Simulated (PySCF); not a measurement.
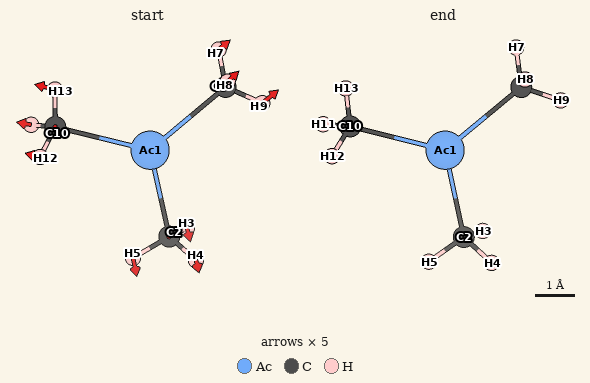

The structure of C3H9Ac before (left) and after (right) a relaxation, at one scale. The red arrows give the displacements, magnified 5 times.

Style: ball-and-stick. Shown at a tilt.

These are results of RKS PBE, Ac Stuttgart RSC 1997 with ECP60, C def2-SVP, H def2-SVP; non-relativistic Hamiltonian with scalar-relativistic core potentials; density fitting (PySCF 2.14.0), not measurements. (symmetry kept (C3h))

Describe what moved and what it gained.

Answer. After 8 geometry steps the energy has fallen by 0.195 eV. The largest force component goes from 1.3 to 0.013 eV/Å. The largest moves after the best rigid fit, 0.11 Å, are those of H5, H9 and H13. By element the largest moves are H 0.11 Å, C 0.02 Å. Ac stays in place. Near-neighbour distances that change, for instance: C10–H11 1.090 → 1.119 Å, Ac1–C10 2.593 → 2.604 Å. Bond angles that change, for instance: Ac1–C10–H13 109.5° → 115.1°, H11–C10–H12 109.5° → 104.2°, H11–C10–H13 109.5° → 105.5°. Cost: 74 s on 4 threads of Arm Neoverse V1 (shared host), peak memory 2.2 GiB.
